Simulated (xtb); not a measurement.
C₂H₄FGeN: energy and gradient calculation

- system: C₂H₄FGeN, SMILES N#[C][GeH2][CH2]F
- method: GFN1-xTB (xtb 6.7.1)

The geometry comes from this level: GFN2-xTB.

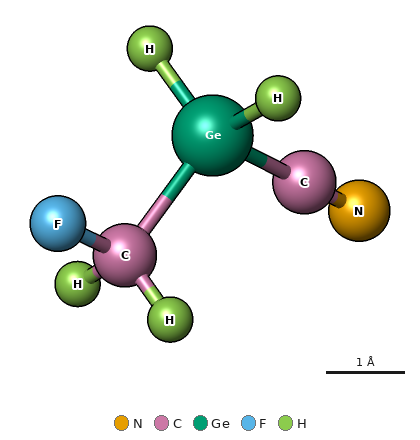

Figure 1. The structure as given in the input (ball-and-stick view, seen at a tilt). Sticks mark near contacts. Bond lengths as drawn: C–F 1.38 Å, C–Ge 1.92 to 1.99 Å, C–H 1.09 Å, C–N 1.14 Å and Ge–H 1.50 Å.

Input (input.xyz):
```
9
start
N      1.72939000    -2.22294000     1.17760000
C      1.35667000    -1.25734000     0.68909000
Ge     0.72178000     0.35830000    -0.12080000
C     -1.26016000     0.23588000    -0.19980000
F     -1.74011000     1.38595000    -0.78230000
H      1.17786000     1.49659000     0.73855000
H      1.33345000     0.44451000    -1.48425000
H     -1.60460000    -0.60379000    -0.81093000
H     -1.71428000     0.16284000     0.79284000
```

File input.inp:
```
$chrg 0
$spin 0
$end
```

Hardware: 1 thread of Intel Xeon (Granite Rapids), 128 GiB of memory available, shared host.

Command:
```bash
xtb input.xyz -I input.inp --json --grad --gfn 1 | tee xtb.out
```

The program's output:
```
* xtb version 6.7.1
   ID    Z sym.   atoms
    1    7 N      1
    2    6 C      2, 4
    3   32 Ge     3
    4    9 F      5
    5    1 H      6-9

           -------------------------------------------------
          |                Calculation Setup                |
           -------------------------------------------------

          program call               : xtb input.xyz -I input.inp --json --grad --gfn 1
          coordinate file            : input.xyz
          omp threads                :                     1

           -------------------------------------------------
          |                 G F N 1 - x T B                 |
           -------------------------------------------------

      * Hamiltonian:
        H0-scaling (s, p, d)           1.850000    2.250000    2.000000
        zeta-weighting                 0.000000
      * Dispersion:
        s8                             2.400000
        a1                             0.630000
        a2                             5.000000
        s9                             0.000000
      * Repulsion:
        kExp                           1.500000
        rExp                           1.000000
      * Coulomb:
        alpha                          2.000000
        third order                    atomic
        anisotropic                    false
      * Halogen bond correction:
        rad-scale                      1.300000
        damping                        0.440000

          ...................................................
          :                      SETUP                      :
          :.................................................:
          :  # basis functions                  34          :
          :  # atomic orbitals                  33          :
          :  # shells                           19          :
          :  # electrons                        28          :
          :  # halogen bonds                     0          :
          :  max. iterations                   250          :
          :  Hamiltonian                  GFN1-xTB          :
          :  restarted?                      false          :
          :  GBSA solvation                  false          :
          :  PC potential                    false          :
          :  electronic temp.          300.0000000     K    :
          :  accuracy                    1.0000000          :
          :  -> integral cutoff          0.2500000E+02      :
          :  -> integral neglect         0.1000000E-07      :
          :  -> SCF convergence          0.1000000E-05 Eh   :
          :  -> wf. convergence          0.2000000E-04 e    :
          :  Broyden damping             0.4000000          :
          :  net charge                          0          :
          :  unpaired electrons                  0          :
          ...................................................

 iter      E             dE          RMSdq      gap      omega  full diag
   1    -16.4584817 -0.164585E+02  0.655E+00    5.37       0.0  T
   2    -16.4910153 -0.325336E-01  0.377E+00    5.02       1.0  T
   3    -16.4895622  0.145310E-02  0.952E-01    4.87       1.0  T
   4    -16.4907251 -0.116287E-02  0.310E-01    4.77       1.0  T
   5    -16.4929104 -0.218531E-02  0.125E-01    4.91       1.0  T
   6    -16.4931336 -0.223208E-03  0.278E-02    4.90       1.2  T
   7    -16.4931360 -0.236087E-05  0.725E-03    4.90       4.6  T
   8    -16.4931363 -0.332227E-06  0.129E-03    4.90      25.9  T
   9    -16.4931363 -0.133149E-07  0.299E-04    4.90     111.3  T
  10    -16.4931363  0.100933E-10  0.104E-04    4.90     319.6  T
  11    -16.4931363 -0.927045E-10  0.379E-05    4.90     878.4  T

   *** convergence criteria satisfied after 11 iterations ***

         #    Occupation            Energy/Eh            Energy/eV
      -------------------------------------------------------------
         1        2.0000           -0.8606295             -23.4189
       ...           ...                  ...                  ...
         8        2.0000           -0.5546719             -15.0934
         9        2.0000           -0.5289721             -14.3941
        10        2.0000           -0.5259006             -14.3105
        11        2.0000           -0.5107941             -13.8994
        12        2.0000           -0.4959535             -13.4956
        13        2.0000           -0.4869745             -13.2513
        14        2.0000           -0.4639127             -12.6237 (HOMO)
        15                         -0.2838360              -7.7236 (LUMO)
        16                         -0.2750557              -7.4846
        17                         -0.2392980              -6.5116
        18                         -0.2192886              -5.9671
        19                         -0.2035298              -5.5383
       ...                                ...                  ...
        33                          1.1603825              31.5756
      -------------------------------------------------------------
                  HL-Gap            0.1800767 Eh            4.9001 eV
             Fermi-level           -0.3738743 Eh          -10.1736 eV

 SCC (total)                   0 d,  0 h,  0 min,  0.005 sec
 SCC setup                      ...        0 min,  0.000 sec (  1.138%)
 Dispersion                     ...        0 min,  0.000 sec (  0.521%)
 classical contributions        ...        0 min,  0.000 sec (  0.218%)
 integral evaluation            ...        0 min,  0.001 sec ( 24.322%)
 iterations                     ...        0 min,  0.002 sec ( 29.744%)
 molecular gradient             ...        0 min,  0.002 sec ( 42.264%)
 printout                       ...        0 min,  0.000 sec (  1.704%)

         :::::::::::::::::::::::::::::::::::::::::::::::::::::
         ::                     SUMMARY                     ::
         :::::::::::::::::::::::::::::::::::::::::::::::::::::
         :: total energy             -16.325532367937 Eh    ::
         :: gradient norm              0.037019229958 Eh/a0 ::
         :: HOMO-LUMO gap              4.900136099607 eV    ::
         ::.................................................::
         :: SCC energy               -16.493136325775 Eh    ::
         :: -> electrostatic           0.041515804815 Eh    ::
         :: repulsion energy           0.170279982213 Eh    ::
         :: dispersion energy         -0.002676024374 Eh    ::
         :: halogen bond corr.         0.000000000000 Eh    ::
         :: add. restraining           0.000000000000 Eh    ::
         :: total charge              -0.000000000000 e     ::
         :::::::::::::::::::::::::::::::::::::::::::::::::::::

           -------------------------------------------------
          |                Property Printout                |
           -------------------------------------------------

    * Orbital Energies and Occupations

         #    Occupation            Energy/Eh            Energy/eV
      -------------------------------------------------------------
         1        2.0000           -0.8606295             -23.4189
         2        2.0000           -0.7700035             -20.9529
         3        2.0000           -0.6880496             -18.7228
         4        2.0000           -0.6517748             -17.7357
         5        2.0000           -0.5973637             -16.2551
         6        2.0000           -0.5912621             -16.0891
         7        2.0000           -0.5687349             -15.4761
         8        2.0000           -0.5546719             -15.0934
         9        2.0000           -0.5289721             -14.3941
        10        2.0000           -0.5259006             -14.3105
        11        2.0000           -0.5107941             -13.8994
        12        2.0000           -0.4959535             -13.4956
        13        2.0000           -0.4869745             -13.2513
        14        2.0000           -0.4639127             -12.6237 (HOMO)
        15                         -0.2838360              -7.7236 (LUMO)
        16                         -0.2750557              -7.4846
        17                         -0.2392980              -6.5116
        18                         -0.2192886              -5.9671
        19                         -0.2035298              -5.5383
        20                         -0.1686420              -4.5890
        21                         -0.1489539              -4.0532
        22                         -0.1243053              -3.3825
        23                         -0.0970971              -2.6421
        24                         -0.0966113              -2.6289
        25                         -0.0686250              -1.8674
       ...                                ...                  ...
        33                          1.1603825              31.5756
      -------------------------------------------------------------
                  HL-Gap            0.1800767 Eh            4.9001 eV
             Fermi-level           -0.3738743 Eh          -10.1736 eV

  Mulliken/CM5 charges         n(s)   n(p)   n(d)
     1N    -0.22256 -0.34749   1.664  3.558  0.000
     2C     0.12832  0.25991   1.179  2.693  0.000
     3Ge    0.16771  0.01118   1.421  2.033  0.378
     4C     0.13257  0.06427   1.067  2.801  0.000
     5F    -0.25836 -0.28622   1.808  5.451  0.000
     6H    -0.02349  0.04303   1.023  0.000  0.000
     7H    -0.02335  0.04326   1.023  0.000  0.000
     8H     0.04957  0.10602   0.950  0.000  0.000
     9H     0.04958  0.10605   0.950  0.000  0.000

Wiberg/Mayer (AO) data.
largest (>0.10) Wiberg bond orders for each atom

 ---------------------------------------------------------------------------
     #   Z sym  total        # sym  WBO       # sym  WBO       # sym  WBO
 ---------------------------------------------------------------------------
     1   7 N    3.058 --     2 C    2.819     3 Ge   0.200
     2   6 C    3.872 --     1 N    2.819     3 Ge   0.965
     3  32 Ge   4.074 --     2 C    0.965     4 C    0.933     7 H    0.900
                             6 H    0.900     1 N    0.200     5 F    0.101
     4   6 C    3.839 --     8 H    0.943     9 H    0.943     3 Ge   0.933
                             5 F    0.910
     5   9 F    1.065 --     4 C    0.910     3 Ge   0.101
     6   1 H    0.997 --     3 Ge   0.900
     7   1 H    0.997 --     3 Ge   0.900
     8   1 H    1.011 --     4 C    0.943
     9   1 H    1.011 --     4 C    0.943
 ---------------------------------------------------------------------------

Topologies differ in total number of bonds
Writing topology from bond orders to xtbtopo.mol

 dipole moment from electron density (au)
     X       Y       Z
  -0.4026   0.3288  -0.1849  total (Debye):    1.402

           -------------------------------------------------
          | TOTAL ENERGY              -16.325532367937 Eh   |
          | GRADIENT NORM               0.037019229958 Eh/α |
          | HOMO-LUMO GAP               4.900136099607 eV   |
           -------------------------------------------------

------------------------------------------------------------------------
------------------------------------------------------------------------
 total:
 *  cpu-time:     0 d,  0 h,  0 min,  0.010 sec
 * ratio c/w:     1.000 speedup
 SCF:
 *  cpu-time:     0 d,  0 h,  0 min,  0.005 sec
 * ratio c/w:     1.000 speedup
```

Standard error:
```
normal termination of xtb
```

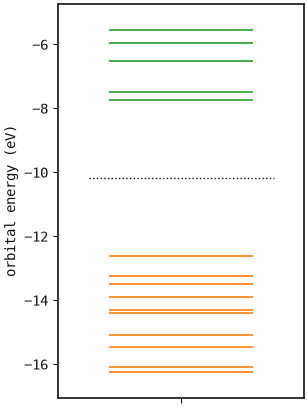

Figure 2. Orbital energies near the frontier; the dotted line parts filled from empty levels, and levels within 0.02 eV of each other stand side by side. Highest filled −12.62 eV, lowest empty −7.72 eV, 4.90 eV apart.

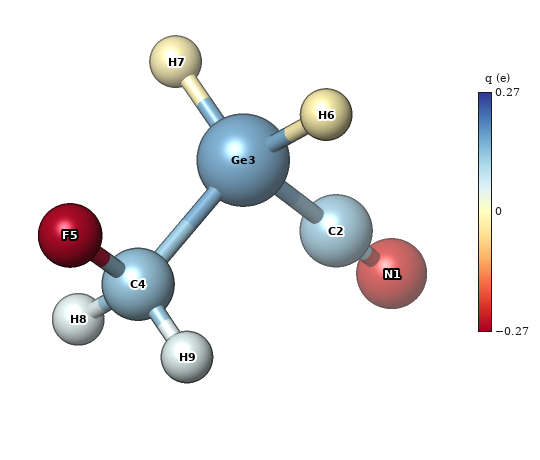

Figure 3. Mulliken charges, as the colour of each atom (ball-and-stick view, seen at a tilt; atoms are numbered from 1 in the order of the input). By element: N −0.22, C +0.13, Ge +0.17, F −0.26 and H −0.02 to +0.05 e.

Key numbers:

| quantity | value |
| --- | --- |
| outcome | converged |
| electrons treated | 28 |
| total energy | −16.325532 hartree |
| dispersion energy | −0.002676 hartree |
| basis functions | 34 |
| largest force | 1.278 eV/Å |
| HOMO | −12.62 eV |
| LUMO | −7.72 eV |
| dipole moment | 1.40 D |
| peak memory | 0.067 GiB |
